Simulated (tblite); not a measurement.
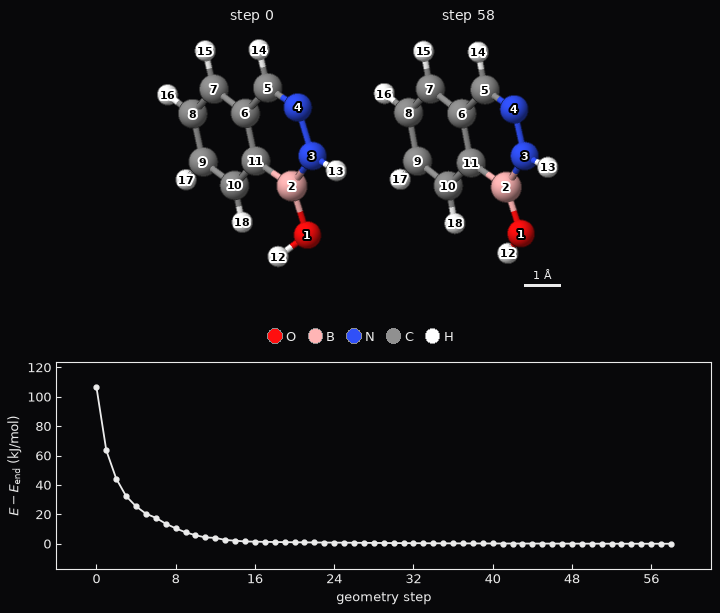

First and last geometry of a relaxation of C7H7BN2O, with the history of the run. Style: ball-and-stick. Shown from a free direction.

Method: GFN2-xTB geometry optimisation, gas phase in tblite 0.8.0. 

Q: What do the curves and the structures tell?

A: It converged. H12 moves most after the best rigid fit: 0.54 Å. By element the largest moves are H 0.54 Å, O 0.39 Å, N 0.13 Å, B 0.09 Å, C 0.07 Å. Among the contacts that change: O1–B2 1.463 → 1.359 Å, B2–N3 1.522 → 1.418 Å, N3–N4 1.413 → 1.342 Å, O1–H12 1.014 → 0.956 Å. Bond angles that change, for instance: N4–N3–H13 122.3° → 111.6°, O1–B2–C11 119.1° → 128.1°, B2–N3–N4 116.7° → 125.7°. Among other motions, torsion angles change about O1–B2 by about 60°. Over 58 geometry steps the energy falls by 106.8 kJ/mol.

| step | E − E(0), kJ/mol |
| --- | --- |
| 0 | 0.00 |
| 1 | -43.26 |
| 2 | -62.46 |
| 3 | -74.38 |
| 4 | -81.33 |
| 5 | -86.33 |
| 6 | -89.15 |
| 7 | -93.12 |
| 8 | -96.28 |
| 9 | -98.99 |
| 10 | -100.97 |
| 13 | -104.19 |
| 15 | -105.22 |
| 18 | -105.60 |
| 20 | -105.77 |
| 23 | -105.96 |
| 25 | -106.06 |
| 28 | -106.22 |
| 30 | -106.32 |
| 33 | -106.42 |
| 35 | -106.50 |
| 38 | -106.56 |
| 40 | -106.60 |
| 43 | -106.65 |
| 45 | -106.67 |
| 48 | -106.71 |
| 50 | -106.73 |
| 53 | -106.76 |
| 55 | -106.76 |
| 58 | -106.77 |

Timing: the GFN2-xTB geometry optimisation behind this (18 atoms in its input) took 0.35 s of wall time on one thread of Arm Neoverse V2, with a peak memory of 0.18 GiB. The host was shared with other jobs.
